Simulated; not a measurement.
# RbBi2As2: a trial structure relaxed, part 2 of 3

Where does RbBi2As2 go from the start given, ThCr2Si2 type (I4/mmm, No. 139)?

DFT PBE, scalar-relativistic, plane waves, PAW. Earlier steps stand in the parts before.

## Step 3: Rough relaxation on the coarse mesh

The input, input.yaml:

```yaml
crystal:
  lattice:
    - [-2.3787041168, 2.3787041168, 6.2411543659]
    - [2.3787041168, -2.3787041168, 6.2411543659]
    - [2.3787041168, 2.3787041168, -6.2411543659]
  atoms:
    - { symbol: Rb, position: [0.0, 0.0, 0.0] }
    - { symbol: Bi, position: [0.25, 0.75, 0.5] }
    - { symbol: Bi, position: [0.75, 0.25, 0.5] }
    - { symbol: As, position: [0.626, 0.626, 0.0] }
    - { symbol: As, position: [0.374, 0.374, 0.0] }
basis:
  ecutwfc: 420
kpoints:
  mp_grid: { grid: [6, 6, 6] }
hamiltonian:
  xc: pbe
scf:
  occupations: { method: gaussian, width: 0.1 }
  lower_state_search: "off"
output:
  forces: true
  stress: true
  eigenvalues: true
relax:
  adjacent_minimum: "off"
  f_tol: 0.04
  max_steps: 70
  cell: { stress_tol: 0.4 }
```

Launch:

```sh
dft run input.yaml --threads 1 --pin off --max-ram 2560MiB --backend cpu --events-out ev --progress --plain --runs-dir out
```

The log of the run:

```text
Warning: RAYON_NUM_THREADS=1 ignored (pool sized by the plan → 1); use --threads N
basis.fft_grid_basis auto: the FFT boxes are laid along the combinations [[1, 0, 1], [0, 1, 1], [0, 0, 1]] of the cell's own vectors, 4.757, 4.757 and 7.090 Å long. The dense box has 32×32×48 points. Along the cell's own vectors, as sized, it would have 48×48×48, 2.25 times as many. Of the 16 symmetry operations that the crystal satisfies within crystal.symmetry.tolerance (time reversal apart; of a slab, those that keep its plane) the dense box along the cell's own vectors carries 16, and the one as laid loses 12 of those. basis.fft_grid_basis: typed keeps the cell's own vectors: state it where this run's energies or levels are differenced outside the engine with another run's, or held beside a run that keeps those vectors.
Engine: dft, aarch64-unknown-linux-gnu
Pseudopotentials: kind: paw
Pseudopotential: Rb, paw, valence charge 9, recommended cutoff 420 eV (normal), Rb.paw
Pseudopotential: Bi, paw, valence charge 15, recommended cutoff 420 eV (normal), Bi.paw
Pseudopotential: As, paw, valence charge 15, recommended cutoff 420 eV (normal), As.paw
Functional definition: PBE
  parameter kappa = 0.804
  parameter beta = 0.06672455060314922
  exchange = pbe_x(kappa = kappa, mu = beta*pi^2/3)
  correlation = pbe_c(beta = beta)
Crystal: 5 atoms, lattice volume = 141.256 Å³
Basis set: ecut = 420 eV, 2757 PW (Γ), FFT grids on a1+a3, a2+a3, a3, exchange–correlation on 64×64×96 points (8 copies of the dense FFT grid, shifted against one another)
Bands: 42, of which v1, the nominal top of the filled ones, is band 35 counted from 1 (34 counted from 0)
Symmetry: 16 space group operations
Space group: I4/mmm (ITA 139), of the structure as read, at distance tolerance 5.2e-5 Å
k-points: 30 of 216
Non-local potential: Rb, projectors of the file, l = 0: 3, l = 1: 2, l = 2: 2
Non-local potential: Bi, projectors of the file, l = 0: 2, l = 1: 2, l = 2: 2, l = 3: 2
Non-local potential: As, projectors of the file, l = 0: 2, l = 1: 2, l = 2: 3, l = 3: 1
PAW form: soft (Blöchl's): semilocal exchange-correlation on the pseudo side does not see the compensation charge
PAW one-centre angular grid: Rb, 110 points (default); XC on 64 Gauss nodes
PAW one-centre angular grid: Bi, 590 points (default); XC on 64 Gauss nodes
PAW one-centre angular grid: As, 590 points (default); XC on 64 Gauss nodes
Initial density: superposition of atomic densities (neutral atoms: chi_scale 0, normalization atom), corrected by the library's trained network
Initial wavefunctions: pseudopotential atomic-orbital guess
Functional: x = pbe(κ = 0.804, μ = 0.2195149727645171), c = pbe(β = 0.06672455060314922)
SCF iter   1: F=—  HF=-37771.853893 eV  |F-HF|=—  |Δ(HF+E_count)|=         —  Δρ=2.39e-3  dr2=2.29e-2  ethr=1.77e-3  ⟨swp⟩=8.4  Hψ=5541  notcnv=0
preconditioner: auto → LDOS  [metal: Δε(μ)=0.021 eV  Ē_g=10.009 eV  σ=0.100 eV  W_gap=0.12  n_scr=32 (ndim 8)  ℏωp=16.2 eV  f_vac=0.024  D(μ)=4.60/eV (n_scr^D=32)  β→1.0]
SCF iter   2: F=—  HF=-37771.849567 eV  |F-HF|=—  |Δ(HF+E_count)|=   4.33e-3  Δρ=1.36e-3  dr2=3.00e-3  ethr=3.32e-5  ⟨swp⟩=2.8  Hψ=2449  notcnv=0
SCF iter   3: F=—  HF=-37771.849164 eV  |F-HF|=—  |Δ(HF+E_count)|=   4.02e-4  Δρ=6.26e-4  dr2=1.71e-3  ethr=4.34e-6  ⟨swp⟩=2.0  Hψ=2254  notcnv=0
SCF iter   4: F=—  HF=-37771.848732 eV  |F-HF|=—  |Δ(HF+E_count)|=   4.32e-4  Δρ=1.19e-4  dr2=2.07e-5  ethr=2.48e-6  ⟨swp⟩=2.0  Hψ=2249  notcnv=0
SCF iter   5: F=—  HF=-37771.848705 eV  |F-HF|=—  |Δ(HF+E_count)|=   2.76e-5  Δρ=4.59e-5  dr2=5.26e-6  ethr=3.00e-8  ⟨swp⟩=2.0  Hψ=2251  notcnv=0
SCF iter   6: F=—  HF=-37771.848704 eV  |F-HF|=—  |Δ(HF+E_count)|=   2.96e-7  Δρ=1.60e-5  dr2=4.38e-7  ethr=7.63e-9  ⟨swp⟩=2.0  Hψ=2250  notcnv=0
SCF iter   7: F=-37771.848705 eV  HF=-37771.848705 eV  |F-HF|=8.59e-10  |Δ(HF+E_count)|=   2.50e-7  Δρ=4.40e-6  dr2=3.08e-8  ethr=1.45e-10  ⟨swp⟩=10.1  Hψ=5814  notcnv=0
SCF 1 converged in 7 iterations: F = -37771.848705 eV  dr2 = 3.08e-8
relax step   1: F+E_penalty+E_count = -37771.84870468 eV  Δ(F+E_penalty+E_count) = +0.000e0 eV  max|allowed force component| = 1.140e0 eV/Å  Δτ_max = 0.0000 Å  P = +11.572 GPa  Ω = 141.256 Å³  (7 SCF iters, dr2 threshold 1.00e-7 eV, accepted)
Crystal: 5 atoms, lattice volume = 159.972 Å³
Basis set: ecut = 420 eV, 3137 PW (Γ), FFT grids on a1+a3, a2+a3, a3, exchange–correlation on 64×64×96 points (8 copies of the dense FFT grid, shifted against one another)
Initial density: handed on by an earlier stage of this run
Initial wavefunctions: those handed on with the density
iter 1 solved again at ethr=1.67e-4 eV; its pass at ethr=3.10e-3 eV (dr2=1.15e-1 eV) is discarded
SCF iter   1: F=—  HF=-37772.738729 eV  |F-HF|=—  |Δ(HF+E_count)|=         —  Δρ=5.71e-3  dr2=1.22e-1  ethr=1.67e-4  ⟨swp⟩=2.0  Hψ=7279  notcnv=0
preconditioner: auto → LDOS  [metal: Δε(μ)=0.027 eV  Ē_g=9.472 eV  σ=0.100 eV  W_gap=0.15  n_scr=32 (ndim 8)  ℏωp=15.3 eV  f_vac=0.034  D(μ)=5.34/eV (n_scr^D=32)  β→1.0]
SCF iter   2: F=—  HF=-37772.726344 eV  |F-HF|=—  |Δ(HF+E_count)|=   1.24e-2  Δρ=3.38e-3  dr2=2.48e-2  ethr=1.67e-4  ⟨swp⟩=3.0  Hψ=2629  notcnv=0
SCF iter   3: F=—  HF=-37772.719823 eV  |F-HF|=—  |Δ(HF+E_count)|=   6.52e-3  Δρ=1.07e-3  dr2=7.14e-3  ethr=3.59e-5  ⟨swp⟩=2.0  Hψ=2476  notcnv=0
SCF iter   4: F=—  HF=-37772.718940 eV  |F-HF|=—  |Δ(HF+E_count)|=   8.83e-4  Δρ=4.15e-4  dr2=9.50e-4  ethr=1.03e-5  ⟨swp⟩=1.9  Hψ=1336  notcnv=0
SCF iter   5: F=—  HF=-37772.718807 eV  |F-HF|=—  |Δ(HF+E_count)|=   1.33e-4  Δρ=1.16e-4  dr2=8.02e-5  ethr=1.38e-6  ⟨swp⟩=2.0  Hψ=2298  notcnv=0
SCF iter   6: F=—  HF=-37772.718768 eV  |F-HF|=—  |Δ(HF+E_count)|=   3.89e-5  Δρ=4.03e-5  dr2=3.60e-6  ethr=1.16e-7  ⟨swp⟩=2.0  Hψ=2303  notcnv=0
SCF iter   7: F=-37772.718770 eV  HF=-37772.718770 eV  |F-HF|=3.55e-8  |Δ(HF+E_count)|=   1.76e-6  Δρ=1.27e-5  dr2=3.50e-7  ethr=7.25e-10  ⟨swp⟩=7.8  Hψ=6689  notcnv=0
SCF 2 converged in 7 iterations: F = -37772.718770 eV  dr2 = 3.50e-7
relax step   2: F+E_penalty+E_count = -37772.71876958 eV  Δ(F+E_penalty+E_count) = -8.701e-1 eV  max|allowed force component| = 8.681e-2 eV/Å  Δτ_max = 0.0980 Å  P = +2.350 GPa  Ω = 159.972 Å³  energy of the carried Pulay correction = -2.676e-3 eV  (7 SCF iters, dr2 threshold 5.00e-7 eV, accepted)
Crystal: 5 atoms, lattice volume = 165.907 Å³
Basis set: ecut = 420 eV, 3241 PW (Γ), FFT grids on a1+a3, a2+a3, a3, exchange–correlation on 64×64×96 points (8 copies of the dense FFT grid, shifted against one another)
iter 1 solved again at ethr=5.11e-6 eV; its pass at ethr=3.10e-3 eV (dr2=3.53e-3 eV) is discarded
SCF iter   1: F=—  HF=-37772.777158 eV  |F-HF|=—  |Δ(HF+E_count)|=         —  Δρ=6.59e-4  dr2=3.76e-3  ethr=5.11e-6  ⟨swp⟩=2.8  Hψ=7179  notcnv=0
preconditioner: auto → LDOS  [metal: Δε(μ)=0.041 eV  Ē_g=9.366 eV  σ=0.100 eV  W_gap=0.23  n_scr=32 (ndim 8)  ℏωp=15.0 eV  f_vac=0.036  D(μ)=5.05/eV (n_scr^D=32)  β→1.0]
SCF iter   2: F=—  HF=-37772.776302 eV  |F-HF|=—  |Δ(HF+E_count)|=   8.56e-4  Δρ=3.34e-4  dr2=2.91e-4  ethr=5.11e-6  ⟨swp⟩=2.0  Hψ=1564  notcnv=0
SCF iter   3: F=—  HF=-37772.776293 eV  |F-HF|=—  |Δ(HF+E_count)|=   8.63e-6  Δρ=2.13e-4  dr2=2.96e-4  ethr=4.21e-7  ⟨swp⟩=2.0  Hψ=2304  notcnv=0
SCF iter   4: F=—  HF=-37772.776226 eV  |F-HF|=—  |Δ(HF+E_count)|=   6.72e-5  Δρ=4.33e-5  dr2=4.62e-6  ethr=4.21e-7  ⟨swp⟩=2.0  Hψ=2299  notcnv=0
SCF iter   5: F=—  HF=-37772.776225 eV  |F-HF|=—  |Δ(HF+E_count)|=   6.71e-7  Δρ=1.56e-5  dr2=5.78e-7  ethr=7.25e-10  ⟨swp⟩=8.5  Hψ=6776  notcnv=0
SCF iter   6: F=-37772.776225 eV  HF=-37772.776225 eV  |F-HF|=1.43e-9  |Δ(HF+E_count)|=   3.27e-7  Δρ=4.25e-6  dr2=7.55e-8  ethr=7.25e-10  ⟨swp⟩=6.0  Hψ=5954  notcnv=0
SCF 3 converged in 6 iterations: F = -37772.776225 eV  dr2 = 7.55e-8
relax step   3: F+E_penalty+E_count = -37772.77622494 eV  Δ(F+E_penalty+E_count) = -5.746e-2 eV  max|allowed force component| = 6.944e-2 eV/Å  Δτ_max = 0.0001 Å  P = +0.788 GPa  Ω = 165.907 Å³  energy of the carried Pulay correction = -3.457e-3 eV  (6 SCF iters, dr2 threshold 5.00e-7 eV, accepted)
[... from here on, the SCF cycles and remarks between the steps are left out ...]
relax step   4: F+E_penalty+E_count = -37772.79813191 eV  Δ(F+E_penalty+E_count) = -2.191e-2 eV  max|allowed force component| = 2.596e-1 eV/Å  Δτ_max = 0.0298 Å  P = +0.053 GPa  Ω = 170.064 Å³  energy of the carried Pulay correction = -3.986e-3 eV  (6 SCF iters, dr2 threshold 5.00e-7 eV, accepted)
relax step   5: F+E_penalty+E_count = -37772.96283026 eV  Δ(F+E_penalty+E_count) = -1.647e-1 eV  max|allowed force component| = 5.120e-1 eV/Å  Δτ_max = 0.1934 Å  P = -1.226 GPa  Ω = 184.202 Å³  energy of the carried Pulay correction = -5.687e-3 eV  (7 SCF iters, dr2 threshold 5.00e-7 eV, accepted)
relax step   6: F+E_penalty+E_count = -37773.02543702 eV  Δ(F+E_penalty+E_count) = -6.261e-2 eV  max|allowed force component| = 2.391e-1 eV/Å  Δτ_max = 0.1944 Å  P = -1.718 GPa  Ω = 192.803 Å³  energy of the carried Pulay correction = -6.652e-3 eV  (6 SCF iters, dr2 threshold 5.00e-7 eV, accepted)
relax step   7: F+E_penalty+E_count = -37773.05173691 eV  Δ(F+E_penalty+E_count) = -2.630e-2 eV  max|allowed force component| = 2.168e-1 eV/Å  Δτ_max = 0.0504 Å  P = +1.296 GPa  Ω = 179.433 Å³  energy of the carried Pulay correction = -5.130e-3 eV  (5 SCF iters, dr2 threshold 5.00e-7 eV, accepted)
relax step   8: F+E_penalty+E_count = -37773.08531324 eV  Δ(F+E_penalty+E_count) = -3.358e-2 eV  max|allowed force component| = 1.939e-2 eV/Å  Δτ_max = 0.0172 Å  P = -0.138 GPa  Ω = 184.248 Å³  energy of the carried Pulay correction = -5.692e-3 eV  (5 SCF iters, dr2 threshold 5.00e-7 eV, accepted)
relax step   9: F+E_penalty+E_count = -37773.09610601 eV  Δ(F+E_penalty+E_count) = -1.079e-2 eV  max|allowed force component| = 2.348e-2 eV/Å  Δτ_max = 0.0001 Å  P = -0.221 GPa  Ω = 182.549 Å³  energy of the carried Pulay correction = -5.495e-3 eV  (5 SCF iters, dr2 threshold 5.00e-7 eV, accepted)
relax step  10: F+E_penalty+E_count = -37773.11871576 eV  Δ(F+E_penalty+E_count) = -2.261e-2 eV  max|allowed force component| = 5.054e-2 eV/Å  Δτ_max = 0.0322 Å  P = -0.042 GPa  Ω = 175.567 Å³  energy of the carried Pulay correction = -4.666e-3 eV  (6 SCF iters, dr2 threshold 5.00e-7 eV, accepted)
relax step  11: F+E_penalty+E_count = -37773.12067344 eV  Δ(F+E_penalty+E_count) = -1.958e-3 eV  max|allowed force component| = 3.138e-2 eV/Å  Δτ_max = 0.0133 Å  P = -0.028 GPa  Ω = 174.630 Å³  energy of the carried Pulay correction = -4.552e-3 eV  (5 SCF iters, dr2 threshold 1.60e-7 eV, accepted)
relax step  12: F+E_penalty+E_count = -37773.12288031 eV  Δ(F+E_penalty+E_count) = -2.207e-3 eV  max|allowed force component| = 2.582e-2 eV/Å  Δτ_max = 0.0316 Å  P = +0.081 GPa  Ω = 170.998 Å³  energy of the carried Pulay correction = -4.103e-3 eV  (9 SCF iters, accepted)
relax step  13: F+E_penalty+E_count = -37773.14644136 eV  Δ(F+E_penalty+E_count) = -2.356e-2 eV  max|allowed force component| = 2.742e-2 eV/Å  Δτ_max = 0.0000 Å  P = +0.359 GPa  Ω = 170.998 Å³  stress off target by 4.41e-1 GPa  SCF on the basis re-selected at this cell (its energy is not comparable with the rows above)  (6 SCF iters)
relax step  14: F+E_penalty+E_count = -37773.14817014 eV  Δ(F+E_penalty+E_count) = -1.729e-3 eV  max|allowed force component| = 3.099e-3 eV/Å  Δτ_max = 0.0020 Å  P = -0.001 GPa  Ω = 172.712 Å³  energy of the carried Pulay correction = -2.030e-4 eV  (4 SCF iters, dr2 threshold 4.87e-7 eV, accepted)
iter 1 solved again at ethr=1.90e-7 eV; its pass at ethr=3.10e-3 eV (dr2=1.31e-4 eV) is discarded
SCF iter   1: F=—  HF=-37773.148281 eV  |F-HF|=—  |Δ(HF+E_count)|=         —  Δρ=4.62e-5  dr2=2.74e-7  ethr=1.90e-7  ⟨swp⟩=3.3  Hψ=8759  notcnv=0
preconditioner: auto → LDOS  [metal: Δε(μ)=0.043 eV  Ē_g=9.488 eV  σ=0.100 eV  W_gap=0.23  n_scr=36 (ndim 8)  ℏωp=14.7 eV  f_vac=0.068  D(μ)=1.15/eV (n_scr^D=2)  β→1.0]
SCF iter   2: F=—  HF=-37773.148367 eV  |F-HF|=—  |Δ(HF+E_count)|=   8.62e-5  Δρ=7.22e-6  dr2=3.23e-7  ethr=3.98e-10  ⟨swp⟩=2.7  Hψ=2334  notcnv=0
SCF iter   3: F=—  HF=-37773.148367 eV  |F-HF|=—  |Δ(HF+E_count)|=   9.71e-8  Δρ=2.21e-6  dr2=2.85e-8  ethr=3.98e-10  ⟨swp⟩=2.0  Hψ=2300  notcnv=0
SCF iter   4: F=-37773.148367 eV  HF=-37773.148367 eV  |F-HF|=6.84e-10  |Δ(HF+E_count)|=   6.75e-9  Δρ=3.27e-7  dr2=4.07e-10  ethr=4.64e-12  ⟨swp⟩=5.5  Hψ=5622  notcnv=0
SCF 15 converged in 4 iterations: F = -37773.148367 eV  dr2 = 4.07e-10
relax step  15: F+E_penalty+E_count = -37773.14836664 eV  Δ(F+E_penalty+E_count) = -1.965e-4 eV  max|allowed force component| = 3.277e-3 eV/Å  Δτ_max = 0.0000 Å  P = -0.002 GPa  Ω = 172.712 Å³  stress off target by 6.95e-3 GPa  SCF on the basis re-selected at this cell (its energy is not comparable with the rows above)  (4 SCF iters)
basis re-selected at this cell: Δ(F+E_penalty+E_count) = -1.965e-4 eV, ΔP = -0.001 GPa vs the last step (what re-selecting the basis moved, of the pressure what is left beyond the Pulay correction that the steps carried, after the strain that the cell walked since its last selection, with what the two solves' SCF thresholds leave and, on support functions, any second-order correction that the steps lacked; it is no measure of the basis error at this ecutwfc). This SCF's stress stands 6.95e-3 GPa from its target on what of the cell is left free (relax.cell.stress_tol is 4.00e-1 GPa) and its largest allowed force component is 3.28e-3 eV/Å (relax.f_tol is 4.00e-2 eV/Å): within both
SCF converged after 4 iterations
Free energy (F): -37773.148367 eV
Harris-Foulkes:  -37773.148367 eV  (|F-HF|=6.84e-10)
Internal energy: -37773.142641 eV  (E = F + TS)
E sigma→0 (E₀):  -37773.145504 eV
Entropy (-TS):   -0.005726 eV (-1.145 meV/atom)
Fermi energy:    7.546701 eV
--- Per-component energies (eV) ---
  E_band       = -885.830834
  E_kinetic    = 1000.132346
  E_local      = -8458.060156  (includes V_loc(G=0)·N_el)
  E_nonlocal   = -49.662050
  E_hartree    = 3672.945843
  E_xc         = -590.617559
  E_vxc        = -582.367905  (∫ρ·V_xc dr)
  E_paw        = -27612.599579  (= ΣΔE_a)
  E_vpaw       = -141.764583  (= ΣTr[D̂ρ^β])
  E_aug_tail   = -0.000849  (compensation charges beyond the density's cutoff)
  E_ewald      = -5735.280637
  E_smearing   = -0.005726  (= −TS)
  E_closure    = -0.000000  (closes the sum)
  Σ components = -37773.148367   (vs F -37773.148367, Δ=0.00e0)
--- Forces (eV/Å), atoms counted from 1 ---
  atom   1  Rb     0.00000000     0.00000000     0.00000000
  atom   2  Bi     0.00000000    -0.00000000     0.00000000
  atom   3  Bi     0.00000000    -0.00000000     0.00000000
  atom   4  As     0.00000000     0.00000000     0.00327733
  atom   5  As     0.00000000    -0.00000000    -0.00327733
  max |Σ_I F_I| component: 1.73e-18 eV/Å
--- Stress (GPa, compression-positive) ---
        0.000220       0.000000       0.000000
        0.000000       0.000220       0.000000
        0.000000       0.000000      -0.006954
  P = ⅓ Tr σ = -0.0022 GPa (-0.022 kbar)
--- Band table (eV; the first three rows and the last of 30) ---
  k-point 0: bands = ["-28.0840", "-28.0840", "-28.0820", "-28.0817", "-28.0552", "-28.0552", "-28.0546", "-28.0546", "-28.0447", "-28.0416", "-20.0708", "-15.3019", "-15.3009", "-15.2490", "-15.2140", "-15.2085", "-15.2085", "-15.1917", "-15.1917", "-15.1898", "-15.1531", "-5.3947", "-4.2072", "-4.1687", "-4.1687", "-2.5142", "-2.3907", "-0.3990", "3.0703", "3.0703", "5.2553", "5.2553", "5.8216", "6.0477", "6.7951", "8.5681", "9.8108", "9.8108", "10.4081", "11.2622", "11.2622", "11.5880"]
  k-point 1: bands = ["-28.0839", "-28.0839", "-28.0819", "-28.0817", "-28.0553", "-28.0553", "-28.0546", "-28.0546", "-28.0447", "-28.0416", "-20.0705", "-15.2932", "-15.2917", "-15.2542", "-15.2260", "-15.2095", "-15.2035", "-15.1968", "-15.1909", "-15.1843", "-15.1566", "-5.1676", "-4.2046", "-4.1765", "-4.1494", "-2.6951", "-2.6268", "-0.8527", "3.3054", "3.9504", "4.7431", "4.9698", "6.4658", "6.5497", "7.1951", "7.8393", "8.5831", "10.2195", "11.1804", "11.2268", "11.5026", "12.6232"]
  k-point 2: bands = ["-28.0839", "-28.0839", "-28.0819", "-28.0817", "-28.0554", "-28.0553", "-28.0547", "-28.0545", "-28.0448", "-28.0416", "-20.0700", "-15.2776", "-15.2738", "-15.2645", "-15.2523", "-15.2115", "-15.2073", "-15.1937", "-15.1895", "-15.1709", "-15.1611", "-4.5700", "-4.2096", "-4.1921", "-4.0324", "-3.1675", "-2.8169", "-1.9761", "3.9349", "4.2550", "4.5625", "6.0471", "6.3668", "7.0958", "7.9987", "8.1284", "8.2693", "10.5539", "10.5678", "11.0646", "11.8256", "12.4002"]
  k-point 29: bands = ["-28.0840", "-28.0839", "-28.0819", "-28.0817", "-28.0554", "-28.0554", "-28.0544", "-28.0544", "-28.0448", "-28.0416", "-20.0707", "-15.3019", "-15.3007", "-15.2490", "-15.2140", "-15.2083", "-15.2083", "-15.1917", "-15.1917", "-15.1896", "-15.1534", "-5.4205", "-4.1737", "-4.1737", "-4.0310", "-2.9083", "-2.4085", "0.0691", "3.0274", "3.0274", "4.7940", "5.5214", "5.5214", "6.9394", "7.4296", "7.8620", "9.7908", "9.7908", "10.3813", "10.3813", "11.2370", "11.4148"]
--- Relaxed structure (13 steps of the walk, 13 accepted, 2 SCFs on fresh bases) ---
  F+E_penalty+E_count = -37773.14836664 eV   max|allowed force component| = 3.277e-3 eV/Å   (the final SCF, on the basis selected at the relaxed cell)
  cell:  # Å, volume = 172.7115 Å³
    - [-2.7189873266954634, 2.7189873266954634, 5.840459058288105]
    - [2.7189873266954634, -2.7189873266954634, 5.840459058288105]
    - [2.7189873266954634, 2.7189873266954634, -5.840459058288105]
  atoms:
    - { symbol: Rb, position: [-1.667694827855762e-19, -1.6676948278557626e-19, 1.1450610653676147e-34] }
    - { symbol: Bi, position: [0.24999999999999997, 0.75, 0.5] }
    - { symbol: Bi, position: [0.75, 0.24999999999999997, 0.5] }
    - { symbol: As, position: [0.6482590861724424, 0.6482590861724424, -1.1924887990449706e-34] }
    - { symbol: As, position: [0.3517409138275576, 0.3517409138275576, -1.2373308688282957e-34] }
```

It took 3 min on 1 thread of Arm Neoverse V2, shared host; peak memory 0.51 GiB.

The steps of the relaxation:

```csv
step,energy from step 1 (eV/cell),largest force component (eV/Å),pressure (GPa),volume (Å³)
1,0.0000,1.1399,11.57,141.26
2,-0.8701,0.0868,2.35,159.97
3,-0.9275,0.0694,0.79,165.91
4,-0.9494,0.2596,0.05,170.06
5,-1.1141,0.5120,-1.23,184.20
6,-1.1767,0.2391,-1.72,192.80
7,-1.2030,0.2168,1.30,179.43
8,-1.2366,0.0194,-0.14,184.25
9,-1.2474,0.0235,-0.22,182.55
10,-1.2700,0.0505,-0.04,175.57
11,-1.2720,0.0314,-0.03,174.63
12,-1.2742,0.0258,0.08,171.00
13,-1.2977,0.0274,0.36,171.00
14,-1.2995,0.0031,0.00,172.71
15,-1.2997,0.0033,0.00,172.71
```

Step 1 is the start. Steps 13, 15 each repeat the geometry before them on a plane-wave basis chosen anew, so the energy can jump there without any move.

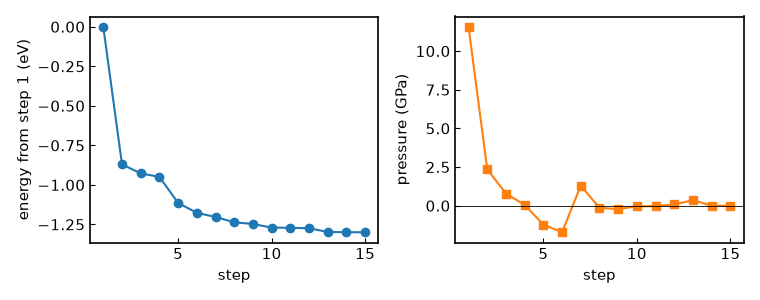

Energy and pressure along the relaxation.

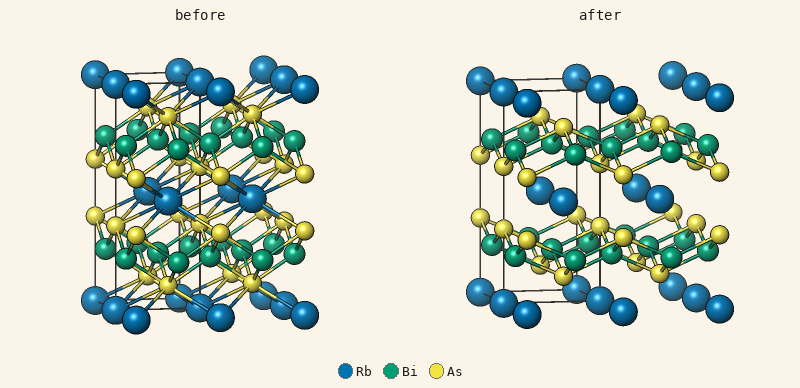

Before and after, at one scale.

Lengths and angles in the start's conventional setting:

|  | before | after | change |
| --- | --- | --- | --- |
| a (Å) | 4.757 | 5.438 | +14.3 % |
| b (Å) | 4.757 | 5.438 | +14.3 % |
| c (Å) | 12.482 | 11.681 | -6.4 % |
| volume (Å³/atom) | 28.25 | 34.54 | +22.3 % |
| shortest distance (Å) | 2.838 | 2.967 | +4.6 % |
| space group (0.01 Å) | I4/mmm | I4/mmm | same |

Forces and stress were held to the start's 16 operations: a distortion of lower symmetry was not tested.

(Part 2 of 3 ends here.)
